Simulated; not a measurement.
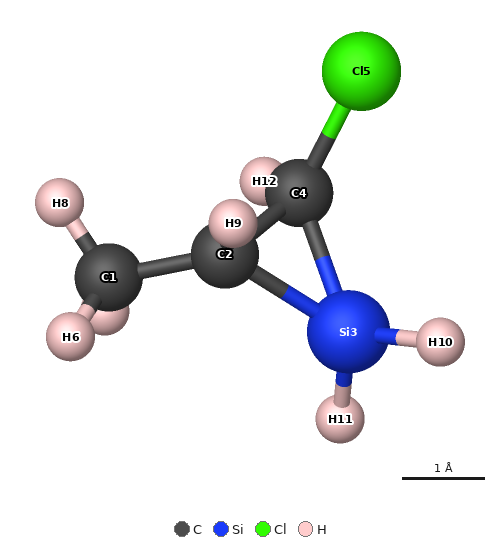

The structure as given in the input (ball-and-stick view, seen on its broad side; atoms are numbered from 1 in the order of the input). Bond lengths as drawn: C–C 1.51 to 1.53 Å, C–Cl 1.76 Å, C–H 1.09 Å, C–Si 1.86 Å and H–Si 1.48 Å.

# C3H7ClSi: one change and its effect

System: C3H7ClSi.
Method of run 1: RKS SPW92 (LDA)/def2-TZVPP.

The geometry comes from this level: PBE0-D4/def2-TZVP. Text and figures count atoms from 1; the logs count them from 0 in places.

## Input file, run 1
```yaml
crystal:
  periodic: [false, false, false]
  atoms:
    - {symbol: C, position_ang: [-1.422181, -0.573544, 0.422055]}
    - {symbol: C, position_ang: [-0.192742, 0.297574, 0.395250]}
    - {symbol: Si, position_ang: [1.566978, -0.283429, 0.218903]}
    - {symbol: C, position_ang: [0.446518, 0.609763, -0.960382]}
    - {symbol: Cl, position_ang: [0.647422, 2.300274, -1.413150]}
    - {symbol: H, position_ang: [-1.645022, -0.906259, 1.438140]}
    - {symbol: H, position_ang: [-1.293573, -1.467955, -0.192903]}
    - {symbol: H, position_ang: [-2.294997, -0.032613, 0.042509]}
    - {symbol: H, position_ang: [-0.262597, 1.185470, 1.021834]}
    - {symbol: H, position_ang: [2.633273, 0.477927, 0.898043]}
    - {symbol: H, position_ang: [1.862544, -1.708548, -0.045751]}
    - {symbol: H, position_ang: [0.031378, 0.046141, -1.790749]}
basis:
  gaussian: {orbitals: def2-TZVPP}
hamiltonian: {xc: lda}
output: {orbitals: {seedname: orbitals}}
```

Hardware: 4 CPU threads, shared host.

## Output (run 1)
```
Functional definition: SPW92
  exchange = slater_x
  correlation = pw_c
1535 factors; their error is unknown
mean field evaluation 1: about -23504.4756 eV, gradient 8.9e1 eV
mean field evaluation 2: about -23399.7853 eV, gradient 2.0e2 eV
mean field evaluation 4: about -23522.5748 eV, gradient 2.1e1 eV
mean field evaluation 8: about -23523.7485 eV, gradient 1.5e-1 eV
mean field evaluation 16: about -23523.7028 eV, gradient 4.7e-4 eV
mean field -23523.70284474 eV, -864.4801346058 hartree, gradient 5.1e-5 eV, S^2 0.000000; 0 other end points of the search recorded, 0 dependent functions left out
reference -23523.70288804 eV, -864.4801361971 hartree; 28, 28 occupied and 247, 247 virtual orbitals, 1535 factors
Total energy: -23523.70288804 eV, -864.4801361971 hartree
```

The input of run 2 differs as follows (lines with − go, lines with + come):
```diff
-hamiltonian: {xc: lda}
+correlation: {method: ccsd_t}
```

How does run 2 compare with run 1?

The total energies belong to different methods, so their difference says nothing on which is more stable or more accurate. The HOMO goes from −5.87 to −9.47 eV. The LUMO goes from −1.26 to 2.68 eV.

## Output (run 2)
```
Functional definition: HF
  exchange = exact_x
  correlation = 0
1594 factors; integrals over basis functions are off by at most 9.7e-4 eV
mean field evaluation 1: about -23564.5720 eV, gradient 3.4e1 eV
mean field evaluation 2: about -23564.8804 eV, gradient 3.4e1 eV
mean field evaluation 4: about -23568.3482 eV, gradient 4.7e0 eV
mean field evaluation 8: about -23568.4298 eV, gradient 3.1e-1 eV
mean field evaluation 16: about -23564.5704 eV, gradient 3.4e1 eV
mean field -23568.43026330 eV, -866.1238369205 hartree, gradient 4.9e-6 eV, S^2 0.000000; 0 other end points of the search recorded, 0 dependent functions left out
13 core orbitals not correlated: weight in the atoms' cores, before any rotation towards them, 1.000 or more for the frozen orbitals, at most 0.000 for the correlated occupied ones
reference -23568.43026330 eV, -866.1238369205 hartree; 15, 15 occupied and 247, 247 virtual orbitals, 1594 factors
second order -22.49549712 eV of doubles, -0.00000000 eV of singles
cycle   1  -23.32623447 eV  change   -8.3e-1 eV  update   1.0e-1
cycle   2  -23.93093128 eV  change   -6.0e-1 eV  update   3.0e-2
cycle   3  -24.02793457 eV  change   -9.7e-2 eV  update   1.3e-2
cycle   4  -24.02107821 eV  change    6.9e-3 eV  update   3.6e-3
cycle   5  -24.02107089 eV  change    7.3e-6 eV  update   1.6e-3
cycle   6  -24.02094623 eV  change    1.2e-4 eV  update   5.4e-4
cycle   7  -24.02078550 eV  change    1.6e-4 eV  update   2.1e-4
cycle   8  -24.02080091 eV  change   -1.5e-5 eV  update   6.7e-5
cycle   9  -24.02080908 eV  change   -8.2e-6 eV  update   2.4e-5
perturbative correction -1.05481575 eV, -0.0387637639 hartree
Total energy: -23593.50588813 eV, -867.0453491362 hartree
```

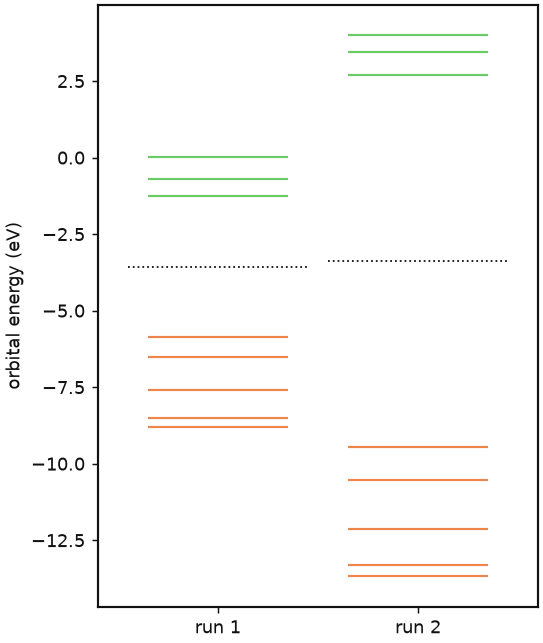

The five highest filled and three lowest empty orbital energies of the two runs; the dotted lines part filled from empty levels. The HOMO–LUMO gap is 4.61 eV in run 1 and 12.15 eV in run 2.

## The two runs side by side

```csv
quantity,run 1,run 2
outcome,converged,converged
total energy (hartree),−864.480136,−867.045349
HOMO (eV),−5.87,−9.47
LUMO (eV),−1.26,2.68
basis functions,275,275
wall time (shared host),1.7 s,6.6 min
```
